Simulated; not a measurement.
**Ligand exchange: NaOH + InH2(SH) → NaSH + InH2(OH)**

Species: NaOH `[OH][Na]`, singlet; InH2(SH), singlet; NaSH `[Na][SH]`, singlet; InH2(OH), singlet. The partners trade OH for SH: Na–OH and In–SH bonds give way to Na–SH and In–OH.

Shapes, held fixed at every level: PBE0-D4/def2-TZVP. Programs: an electronic-structure code. The zero-point and thermal change to 298 K, harmonic and unscaled (PBE0-D4/def2-TZVP), is -0.6 kJ/mol.

```tsv
level	kind	ΔH(298 K) (kJ/mol)	less CCSD(T)/def2-TZVPP	core time (sum over the molecules)
PBE-D4/def2-TZVPP	GGA	-15.3	-1.8	8 s
r2SCAN0-D4/def2-TZVPP	global hybrid	-11.1	+2.4	13 s
wB97M-V/def2-TZVPP	range-separated hybrid	-13.8	-0.3	26 s
wB97X-V/def2-TZVPP	range-separated hybrid	-13.3	+0.2	21 s
B2PLYP/def2-TZVPP	double hybrid	-13.5	0.0	14 s
CCSD/def2-TZVPP	coupled cluster or CI	-13.0	+0.5	–
CCSD(T)/def2-TZVPP	coupled cluster or CI	-13.5	0.0	44 s
```

The highest level, CCSD(T)/def2-TZVPP, gives ΔH(298 K) = -13.5 kJ/mol; the levels span -15.3 to -11.1. The column of differences is taken from that level and isn't an error. No measured value is set beside it here. For atoms past krypton def2 sets carry core potentials with scalar relativity. Correlated rows may include outer-core shells of In, Na, which these sets cover unevenly. Core time is wall time times threads, on shared x86 and Arm servers, and rough.

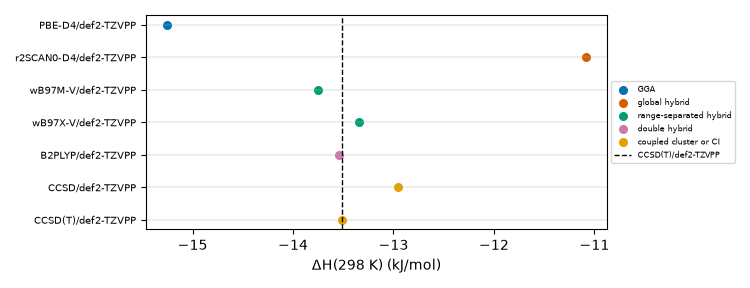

The values of the table, level by level.

Timing: 28 timed runs behind this (inputs of 3 to 5 atoms) needed 0.56 to 27 s of wall time each (median 1.9 s), on 2 threads of AMD EPYC 7R13 (where recorded). Among them: PBE-D4/def2-TZVPP single point (4 runs), 0.56 to 1.5 s each; PBE0-D4/def2-TZVP vibrational analysis (4 runs), 5.5 to 27 s each. The times give a sense of scale, and aren't a controlled comparison. Some hosts were shared, so the times are rough. The program was a development build.
